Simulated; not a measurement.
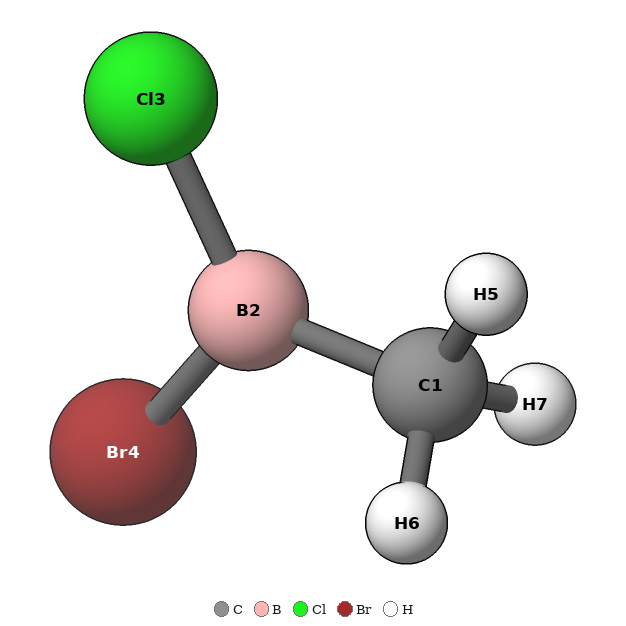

Computed geometry: PBE0-D4/def2-TZVP optimisation. No frequency run is at hand to confirm it as a minimum.

Which atoms are bonded, and how long are the bonds?

```
  bond  length (Å)   order
 C1–B2       1.551  single
 C1–H5       1.090  single
 C1–H6       1.095  single
 C1–H7       1.095  single
B2–Cl3       1.745  single
B2–Br4       1.918  single
```

Cost: the run behind this (7 atoms in its input) needed 18 s of wall time on 4 threads (processor not recorded). The program was a development build.
